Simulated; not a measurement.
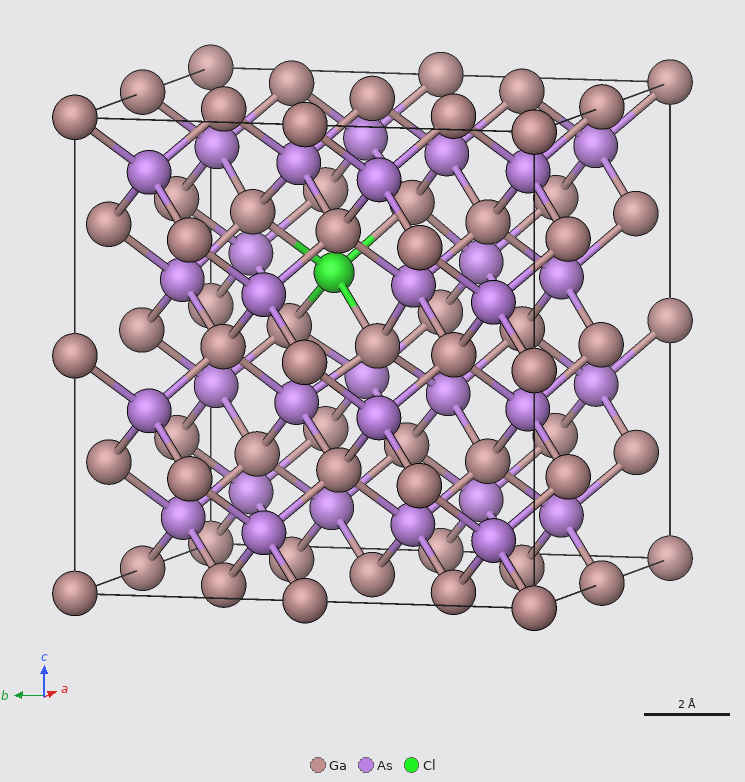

Fig. 1: The structure (ball-and-stick view of the cell of the calculation, seen at an oblique angle).

# Single-point calculation, with input and output: Ga$_{32}$As$_{31}$Cl

Ga$_{32}$As$_{31}$Cl (defect cell, 64 atoms in the cell), computed with DFT, r2SCAN, PAW, plane waves.

The input
```yaml
crystal:
  lattice:
    - [11.320000, 0.000000, 0.000000]
    - [0.000000, 11.320000, 0.000000]
    - [0.000000, 0.000000, 11.320000]
  atoms:
    - { symbol: Ga, position: [0.000490, 0.999962, 0.000298] }
    - { symbol: Ga, position: [0.000730, 0.999973, 0.499442] }
    - { symbol: Ga, position: [0.000793, 0.499007, 0.000622] }
    - { symbol: Ga, position: [0.002660, 0.500578, 0.500882] }
    - { symbol: Ga, position: [0.499521, 0.000150, 0.000682] }
    - { symbol: Ga, position: [0.501057, 0.002303, 0.500956] }
    - { symbol: Ga, position: [0.500987, 0.500606, 0.002809] }
    - { symbol: Ga, position: [0.485374, 0.484565, 0.485200] }
    - { symbol: Ga, position: [0.250212, 0.249588, 0.999846] }
    - { symbol: Ga, position: [0.248833, 0.248388, 0.498704] }
    - { symbol: Ga, position: [0.248792, 0.749354, 0.999525] }
    - { symbol: Ga, position: [0.248841, 0.750827, 0.500329] }
    - { symbol: Ga, position: [0.749842, 0.248341, 0.999609] }
    - { symbol: Ga, position: [0.751351, 0.248073, 0.500240] }
    - { symbol: Ga, position: [0.750573, 0.750100, 0.000826] }
    - { symbol: Ga, position: [0.757430, 0.757103, 0.490394] }
    - { symbol: Ga, position: [0.250063, 0.999665, 0.249995] }
    - { symbol: Ga, position: [0.248746, 0.999619, 0.749641] }
    - { symbol: Ga, position: [0.249011, 0.498583, 0.248998] }
    - { symbol: Ga, position: [0.248691, 0.500049, 0.751109] }
    - { symbol: Ga, position: [0.749918, 0.999494, 0.248739] }
    - { symbol: Ga, position: [0.750557, 0.000554, 0.750343] }
    - { symbol: Ga, position: [0.751348, 0.500016, 0.248579] }
    - { symbol: Ga, position: [0.757733, 0.489957, 0.757699] }
    - { symbol: Ga, position: [0.999943, 0.249838, 0.250070] }
    - { symbol: Ga, position: [0.999658, 0.248684, 0.749876] }
    - { symbol: Ga, position: [0.999717, 0.749417, 0.248804] }
    - { symbol: Ga, position: [0.000752, 0.750142, 0.750415] }
    - { symbol: Ga, position: [0.498809, 0.248665, 0.248861] }
    - { symbol: Ga, position: [0.500391, 0.248416, 0.751262] }
    - { symbol: Ga, position: [0.500398, 0.751056, 0.248495] }
    - { symbol: Ga, position: [0.490393, 0.757666, 0.757984] }
    - { symbol: As, position: [0.125484, 0.125239, 0.125447] }
    - { symbol: As, position: [0.125783, 0.125773, 0.625773] }
    - { symbol: As, position: [0.126042, 0.625538, 0.126085] }
    - { symbol: As, position: [0.126006, 0.625983, 0.626162] }
    - { symbol: As, position: [0.625755, 0.125705, 0.126024] }
    - { symbol: As, position: [0.626239, 0.125686, 0.626221] }
    - { symbol: As, position: [0.626321, 0.625974, 0.126055] }
    - { symbol: As, position: [0.375327, 0.375030, 0.125343] }
    - { symbol: As, position: [0.373309, 0.373003, 0.627910] }
    - { symbol: As, position: [0.374516, 0.874832, 0.124349] }
    - { symbol: As, position: [0.375028, 0.876824, 0.623738] }
    - { symbol: As, position: [0.875212, 0.374269, 0.124388] }
    - { symbol: As, position: [0.877013, 0.374631, 0.623683] }
    - { symbol: As, position: [0.875681, 0.875313, 0.125427] }
    - { symbol: As, position: [0.876152, 0.875842, 0.626768] }
    - { symbol: As, position: [0.375396, 0.124915, 0.375293] }
    - { symbol: As, position: [0.374845, 0.124028, 0.875266] }
    - { symbol: As, position: [0.373813, 0.627610, 0.373580] }
    - { symbol: As, position: [0.375050, 0.623341, 0.877041] }
    - { symbol: As, position: [0.875511, 0.123992, 0.374648] }
    - { symbol: As, position: [0.875735, 0.125101, 0.875664] }
    - { symbol: As, position: [0.877084, 0.623375, 0.374982] }
    - { symbol: As, position: [0.876427, 0.626388, 0.876247] }
    - { symbol: As, position: [0.125385, 0.375026, 0.375298] }
    - { symbol: As, position: [0.124663, 0.374309, 0.875279] }
    - { symbol: As, position: [0.124587, 0.874844, 0.374639] }
    - { symbol: As, position: [0.125504, 0.875342, 0.875468] }
    - { symbol: As, position: [0.628131, 0.372958, 0.373330] }
    - { symbol: As, position: [0.623834, 0.374740, 0.877191] }
    - { symbol: As, position: [0.623800, 0.876819, 0.374926] }
    - { symbol: As, position: [0.627054, 0.876026, 0.876436] }
    - { symbol: Cl, position: [0.621230, 0.619134, 0.620946] }
  symmetry: { detect: false }
kpoints:
  mp_grid: { grid: [1, 1, 1], shift: [0.25, 0.25, 0.25] }
hamiltonian:
  xc: r2scan
scf:
  occupations: { method: fermi_dirac, width: 0.01 }
output:
  forces: true
  eigenvalues: true
  populations: true
  eigenstates: { kpoints: [[0.25, 0.25, 0.25]], e_range: [-6.0, 6.0], localisation: true }
```

Launched with:
```bash
dft run in.yaml --threads 4 --pin off --max-ram 61750MiB --runs-dir r --events-out ev --progress --plain --backend cuda --devices 0, --max-vram 37GiB
```

The program's output
```
Pseudopotentials: kind: paw
Functional definition: r2SCAN
  parameter k0 = 0.174
  parameter k1 = 0.065
  parameter a1 = 4.9479
  exchange = r2scan_x(k0 = k0, k1 = k1, a1 = a1)
  correlation = r2scan_c
Crystal: 64 atoms, lattice volume = 1450.572 Å³
Basis set: ecut = 500 eV, 36785 PW (Γ), exchange–correlation on 360×360×360 points (64 copies of the dense FFT grid, shifted against one another)
Bands: 533, of which v1, the nominal top of the filled ones, is band 444 counted from 1 (443 counted from 0)
Symmetry: 1 space group operations
k-points: 1
Non-local potential: Ga, projectors of the file, l = 0: 2, l = 1: 2, l = 2: 3, l = 3: 1
Non-local potential: As, projectors of the file, l = 0: 2, l = 1: 2, l = 2: 3, l = 3: 1
Non-local potential: Cl, projectors of the file, l = 0: 2, l = 1: 2, l = 2: 2
PAW form: soft (Blöchl's): semilocal exchange-correlation on the pseudo side does not see the compensation charge
PAW frozen core: Ga, regenerated for the run's functional (the file was generated under x = pbe(κ = 0.804, μ = 0.2195149727645171), c = pbe(β = 0.06672455060314922))
PAW frozen core: As, regenerated for the run's functional (the file was generated under x = pbe(κ = 0.804, μ = 0.2195149727645171), c = pbe(β = 0.06672455060314922))
PAW frozen core: Cl, regenerated for the run's functional (the file was generated under x = pbe(κ = 0.804, μ = 0.2195149727645171), c = pbe(β = 0.06672455060314922))
PAW one-centre angular grid: Ga, 590 points (default); XC on 160 Gauss nodes
PAW one-centre angular grid: As, 590 points (default); XC on 160 Gauss nodes
PAW one-centre angular grid: Cl, 302 points (default); XC on 160 Gauss nodes
Initial density: superposition of atomic densities (neutral atoms: chi_scale 0, normalization atom), corrected by the library's trained network
Initial wavefunctions: pseudopotential atomic-orbital guess
Functional: x = r2scan, c = r2scan; τ floored in thin density (d = 2e-4 eV/Å³)
SCF iter   1: F=—  HF=-273200.903874 eV  |F-HF|=—  |Δ(HF+E_count)|=         —  Δρ=7.63e-3  dr2=5.78e-1  dr2_τ=1.34e-1  ethr=1.77e-3  ⟨swp⟩=6.0  Hψ=2062  notcnv=0
preconditioner: auto → Resta (q_TF=auto, 2.514 Å⁻¹)  ε∞=3.4  [insulator: Δε(μ)=0.482 eV  Ē_g=15.238 eV  σ=0.010 eV  W_gap=1.00  n_scr=388 (ndim 8)  ℏωp=23.4 eV  f_vac=0.088  D(μ)=0.00/eV (n_scr^D=0)  ε∞_Penn≈3.4]
SCF iter   2: F=—  HF=-273201.144995 eV  |F-HF|=—  |Δ(HF+E_count)|=   2.41e-1  Δρ=2.25e-3  dr2=6.37e-2  dr2_τ=1.47e-3  ethr=6.51e-5  ⟨swp⟩=3.0  Hψ=1073  notcnv=0  defer=81
SCF iter   3: F=—  HF=-273201.145938 eV  |F-HF|=—  |Δ(HF+E_count)|=   9.44e-4  Δρ=1.74e-3  dr2=2.86e-2  dr2_τ=1.51e-4  ethr=7.17e-6  ⟨swp⟩=4.0  Hψ=752  notcnv=0  defer=81
SCF iter   4: F=—  HF=-273201.151955 eV  |F-HF|=—  |Δ(HF+E_count)|=   6.02e-3  Δρ=6.26e-4  dr2=5.57e-3  dr2_τ=4.50e-5  ethr=3.22e-6  ⟨swp⟩=2.0  Hψ=822  notcnv=0  defer=81
SCF iter   5: F=—  HF=-273201.147356 eV  |F-HF|=—  |Δ(HF+E_count)|=   4.60e-3  Δρ=1.60e-4  dr2=5.39e-4  dr2_τ=5.88e-6  ethr=6.27e-7  ⟨swp⟩=2.0  Hψ=904  notcnv=0  defer=81
SCF iter   6: F=—  HF=-273201.147499 eV  |F-HF|=—  |Δ(HF+E_count)|=   1.43e-4  Δρ=5.46e-5  dr2=7.81e-5  dr2_τ=7.68e-7  ethr=6.07e-8  ⟨swp⟩=2.0  Hψ=741  notcnv=0  defer=81
SCF iter   7: F=—  HF=-273201.150521 eV  |F-HF|=—  |Δ(HF+E_count)|=   3.02e-3  Δρ=2.43e-5  dr2=3.08e-5  dr2_τ=2.35e-7  ethr=8.79e-9  ⟨swp⟩=2.0  Hψ=822  notcnv=0  defer=81
SCF iter   8: F=—  HF=-273201.150513 eV  |F-HF|=—  |Δ(HF+E_count)|=   7.96e-6  Δρ=8.19e-6  dr2=7.90e-7  dr2_τ=1.42e-8  ethr=3.47e-9  ⟨swp⟩=2.0  Hψ=735  notcnv=0  defer=81
SCF iter   9: F=—  HF=-273201.150514 eV  |F-HF|=—  |Δ(HF+E_count)|=   7.24e-7  Δρ=2.66e-6  dr2=1.63e-7  dr2_τ=2.71e-9  ethr=8.90e-11  ⟨swp⟩=2.0  Hψ=881  notcnv=0  defer=81
SCF iter  10: F=-273201.150514 eV  HF=-273201.150514 eV  |F-HF|=7.74e-9  |Δ(HF+E_count)|=   2.03e-8  Δρ=1.03e-6  dr2=2.42e-8  dr2_τ=3.23e-10  ethr=1.13e-11  ⟨swp⟩=12.0  Hψ=3136  notcnv=0
SCF 1 converged in 10 iterations: F = -273201.150514 eV  dr2 = 2.42e-8
  greatest PAW one-centre occupation: 0.999 electrons in one spin orbital (limit 2), on the As atom at site 61 (counted from 0), in its partial waves of l = 2
```

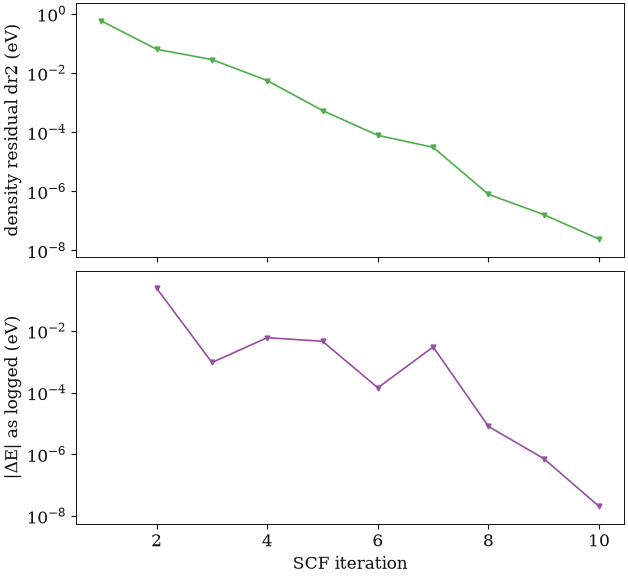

Fig. 2: Convergence of the self-consistent field: density residual dr2 and size of the energy change against the SCF iteration. The residual falls at every step.

```
NSCF: frozen V_eff on 1 k-points
SCF converged after 10 iterations
Free energy (F): -273201.150514 eV
Harris-Foulkes:  -273201.150514 eV  (|F-HF|=7.74e-9)
Internal energy: -273201.150514 eV  (E = F + TS)
E sigma→0 (E₀):  -273201.150514 eV
Fermi energy:    9.294595 eV
--- Per-component energies (eV) ---
  E_band       = -10418.110413
  E_kinetic    = 7053.020796
  E_local      = -125041.653456  (includes V_loc(G=0)·N_el)
  E_nonlocal   = -7082.563141
  E_hartree    = 62920.199117
  E_xc         = -4404.616923
  E_vxc        = -4660.323753  (∫ρ·V_xc dr)
  E_paw        = -122068.738085  (= ΣΔE_a)
  E_vpaw       = -6770.690379  (= ΣTr[D̂ρ^β])
  E_aug_tail   = -0.001361  (compensation charges beyond the density's cutoff)
  E_vtau       = 243.728040  (kinetic-family band-sum trace: ∫τ·v_τ [+ j·A + Jᵃ·Aᵃ] dr)
  E_ewald      = -84510.583179
  E_core_change = -66.214283  (= ΣΔE_core)
  E_smearing   = -0.000000  (= −TS)
  E_closure    = -0.000000  (closes the sum)
  Σ components = -273201.150514   (vs F -273201.150514, Δ=0.00e0)
--- Forces (eV/Å), atoms counted from 1 ---
  atom   1  Ga     0.00394392     0.00603583     0.00975645
  atom   2  Ga     0.00696686     0.02098191     0.02599902
  atom   3  Ga     0.00980276     0.02387750     0.01959649
  atom   4  Ga    -0.00009138     0.00618935     0.00885796
  atom   5  Ga     0.02033206     0.01600903     0.01640054
  atom   6  Ga    -0.00148268    -0.00412521     0.00001582
  atom   7  Ga     0.00464133     0.01102646    -0.00794235
  atom   8  Ga    -0.03453390    -0.03227069    -0.03094285
  atom   9  Ga     0.01486036     0.01804593     0.00512520
  atom  10  Ga    -0.00549012    -0.00165681     0.02877942
  atom  11  Ga     0.00160079    -0.02204993     0.00982879
  atom  12  Ga     0.01588230     0.02897501     0.01022467
  atom  13  Ga    -0.03007743     0.00995605     0.01806099
  atom  14  Ga     0.02562980     0.02161123     0.01114570
  atom  15  Ga     0.02589920     0.01441171     0.01089882
  atom  16  Ga     0.02015786     0.02135077    -0.00563324
  atom  17  Ga     0.01235429    -0.00451131     0.01341526
  atom  18  Ga     0.01175842     0.00175459    -0.02059194
  atom  19  Ga    -0.00288448     0.02940225    -0.00432803
  atom  20  Ga     0.01298050     0.01363592     0.02857933
  atom  21  Ga    -0.02942667     0.00514932     0.01034050
  atom  22  Ga     0.01883084     0.01089293     0.03002959
  atom  23  Ga     0.02219427     0.00948082     0.01990105
  atom  24  Ga     0.02180227    -0.00764479     0.02311373
  atom  25  Ga     0.00087621     0.01032929     0.00980952
  atom  26  Ga     0.01142432     0.00165113    -0.02386589
  atom  27  Ga     0.00549304    -0.01713755     0.01137139
  atom  28  Ga     0.01663061     0.02325836     0.01845104
  atom  29  Ga     0.02646858    -0.01329729    -0.00193021
  atom  30  Ga     0.01064879     0.01701710     0.02716534
  atom  31  Ga     0.00832784     0.02299786     0.02767874
  atom  32  Ga    -0.00534173     0.00690586     0.00804659
  atom  33  As    -0.00576616    -0.01048675    -0.00585660
  atom  34  As    -0.00377708    -0.00788067    -0.01363153
  atom  35  As    -0.00327007    -0.01962813    -0.01425079
  atom  36  As    -0.01118695    -0.02328359    -0.01502428
  atom  37  As    -0.00748552    -0.00632989    -0.01109760
  atom  38  As    -0.01539812    -0.00565138    -0.01380629
  atom  39  As    -0.01760159    -0.01973423    -0.01537265
  atom  40  As    -0.01297029    -0.00965810    -0.00211522
  atom  41  As     0.02598486     0.01309213    -0.05450061
  atom  42  As     0.00566997    -0.00203233    -0.00546253
  atom  43  As    -0.00571586    -0.02260883     0.04240906
  atom  44  As    -0.00033409     0.00254044    -0.00908592
  atom  45  As    -0.02047132    -0.00538037     0.03231150
  atom  46  As    -0.00505939    -0.01085527    -0.00861942
  atom  47  As    -0.01566271    -0.02259851    -0.06046627
  atom  48  As    -0.00541454     0.00438127    -0.00874381
  atom  49  As    -0.00186376    -0.00504212    -0.01241349
  atom  50  As     0.01244943    -0.05120518     0.00965210
  atom  51  As    -0.00036903     0.04013193    -0.02260585
  atom  52  As    -0.01043463    -0.00555652     0.00203918
  atom  53  As    -0.01047092    -0.01125240    -0.01986669
  atom  54  As    -0.02143430     0.04056250    -0.00579787
  atom  55  As    -0.02709176    -0.05261219    -0.01615772
  atom  56  As     0.00092144    -0.00771939    -0.00639122
  atom  57  As    -0.00829823     0.00278702    -0.01276496
  atom  58  As    -0.00226957    -0.01260171    -0.00281392
  atom  59  As    -0.00668456    -0.01374029    -0.00880966
  atom  60  As    -0.05010150     0.01804924     0.01942370
  atom  61  As     0.02938507    -0.01367512    -0.02943310
  atom  62  As     0.03915004    -0.02204458    -0.00911526
  atom  63  As    -0.05640009    -0.01530653    -0.02830515
  atom  64  Cl    -0.00821550     0.00707886    -0.00069144
  max |Σ_I F_I| component: 8.05e-6 eV/Å
--- Band table (eV) ---
  k-point 0: bands = ["-28.0544", "-28.0538", "-28.0537", "-28.0436", "-28.0435", "-28.0433", "-28.0359", "-28.0356", "-28.0352", "-28.0259", ... 323 levels left out ..., "-3.4430", "-3.4318", "-3.2911", "-3.1357", "-3.1352", "-3.0622", "-2.9378", "-2.9372", "-2.8678", "-2.8673", "-2.8634", "-2.8492", "-2.8432", "-2.8428", "0.8934", "1.0025", "1.0225", "1.0262", "1.1331", "1.1336", "1.1513", "1.1519", "1.1544", "1.1649", "1.1798", "1.1809", "1.2332", "1.3138", "1.3144",
      "1.6514", "1.7272", "1.7343", "1.7863", "1.8028", "1.8036", "1.8116", "2.3254", "2.4631", "2.4650", "2.7587", "2.7933", "2.7963", "3.2590", "3.2604", "3.3186", "4.0378", "4.0385", "4.0389", "4.0466", "4.0740", "4.0748", "4.0767", "4.1378", "4.1388", "4.3077", "4.4028", "4.4042", "4.6395", "4.6403", "4.6552", "4.6977", "4.7036", "4.7044", "4.8424", "4.9162", "4.9168", "5.0783", "5.0906", "5.0908",
      "5.1882", "5.1885", "5.2347", "5.2374", "5.2902", "5.2905", "5.3888", "5.5217", "5.5218", "5.6351", "5.6359", "5.6601", "5.7057", "5.7061", "5.7148", "5.8273", "5.8928", "5.8933", "5.9704", "6.0152", "6.0442", "6.0445", "6.0491", "6.0713", "6.0716", "6.2091", "6.2100", "6.3218", "6.4962", "6.4966", "6.5208", "6.6279", "6.6804", "6.6807", "6.7134", "6.7142", "6.9828", "6.9833", "7.0633", "7.4835",
      "7.4848", "9.0828", "9.5064", "9.7149", "9.8303", "9.8366", "9.9340", "10.0418", "10.0763", "10.0932", "10.2173", "10.2181", "10.2470", "10.4248", "10.4281", "10.4859", "10.5153", "10.5165", "10.5632", "10.6412", "10.6425", "10.6959", "10.8300", "10.8313", "10.9443", "11.0798", "11.0830", "11.1352", "11.1365", "11.1538", "11.1838", "11.2187", "11.2192", "11.2702", "11.2716", "11.2879", "11.4201", "11.5293", "11.5305", "11.5687",
      "11.6411", "11.6432", "12.0583", "12.0661", "12.1678", "12.3034", "12.3047", "12.3663", "12.4301", "12.4322", "12.4383", "12.4389", "12.5318", "12.5330", "12.6619", "12.6653", "12.7584", "12.8602", "12.8623", "12.8956", "12.9230", "12.9233", "12.9529", "12.9545", "12.9555", "12.9785", "13.0180", "13.0189", "13.3747", "13.3763", "13.5388", "13.5439", "13.6458", "13.6468", "13.6526", "13.6674", "13.7063", "13.7077", "13.7460", "13.7476",
      "13.7767", "13.7783", "13.8159", "13.8218", "13.8446", "13.8459", "14.0319", "14.1566", "14.1597", "14.1752", "14.1770"]
--- Löwdin populations: 64 sites ---
  site symbol       q [e]
     0     Ga     12.9109
     1     Ga     12.9136
     2     Ga     12.9137
     3     Ga     12.9052
     4     Ga     12.9137
     5     Ga     12.9052
     6     Ga     12.9051
     7     Ga     12.8199
     8     Ga     12.9060
     9     Ga     12.9159
    10     Ga     12.9344
    11     Ga     12.9127
    12     Ga     12.9340
    13     Ga     12.9127
    14     Ga     12.9119
    15     Ga     12.8849
    16     Ga     12.9060
    17     Ga     12.9341
    18     Ga     12.9158
    19     Ga     12.9127
    20     Ga     12.9340
    21     Ga     12.9117
    22     Ga     12.9128
    23     Ga     12.8809
    24     Ga     12.9061
    25     Ga     12.9339
    26     Ga     12.9341
    27     Ga     12.9120
    28     Ga     12.9159
    29     Ga     12.9127
    30     Ga     12.9128
    31     Ga     12.8856
    32     As     15.0466
    33     As     15.0490
    34     As     15.0489
    35     As     15.0426
    36     As     15.0491
    37     As     15.0425
    38     As     15.0425
    39     As     15.0451
    40     As     15.0443
    41     As     15.0464
    42     As     15.0326
    43     As     15.0465
    44     As     15.0331
    45     As     15.0416
    46     As     15.0477
    47     As     15.0452
    48     As     15.0464
    49     As     15.0444
    50     As     15.0324
    51     As     15.0463
    52     As     15.0416
    53     As     15.0325
    54     As     15.0481
    55     As     15.0451
    56     As     15.0463
    57     As     15.0464
    58     As     15.0416
    59     As     15.0443
    60     As     15.0331
    61     As     15.0328
    62     As     15.0474
    63     Cl      7.0885
  spilling = 0.001642 (of n_electrons = 888.000000)
```

Key numbers

```tsv
quantity	value
outcome	converged
electrons treated	888
free energy	−273201.1505 eV
Fermi energy	9.295 eV
largest force (length of the vector)	0.066 eV/Å
hardware	1 × NVIDIA H100 80GB HBM3, 4 threads of AMD EPYC, 65 GiB of memory available, shared host
wall time	21 s (CPU time 22 s)
peak memory	3.9 GiB
```

The k-point mesh is coarse for a cell of this size, so the results may not be converged.
